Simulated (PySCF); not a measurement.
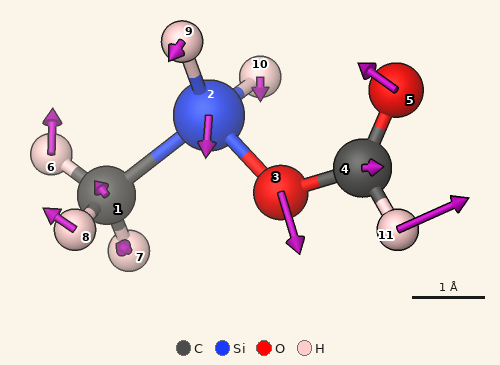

A relaxation of C$_{2}$H$_{6}$O$_{2}$Si. The starting structure is drawn; purple arrows show the displacements, magnified 10 times. The two geometries are superimposed by the best rigid fit.

Style: ball-and-stick. Shown at a tilt.

The start comes from GFN2-xTB.

These are results of PBE0-D3(BJ)/def2-SVP geometry optimisation, gas phase in PySCF, not measurements. 

### What did the optimiser do to the structure, and how much energy did it gain?

The energy falls by 9.27 kJ/mol in 6 geometry steps. The largest move after the best rigid fit is that of H11, 0.11 Å. By element the largest moves are H 0.11 Å, O 0.10 Å, Si 0.06 Å, C 0.03 Å. Near-neighbour distances that change, for instance: Si2–O3 1.679 → 1.727 Å, C1–Si2 1.890 → 1.861 Å, Si2–H10 1.461 → 1.488 Å, O3–C4 1.307 → 1.327 Å. Bond angles that change, for instance: Si2–O3–C4 123.1° → 119.3°, C1–Si2–O3 101.3° → 104.1°.

Cost: the PBE0-D3(BJ)/def2-SVP geometry optimisation behind this (11 atoms in its input) needed 23 s of wall time on one thread (processor not recorded).
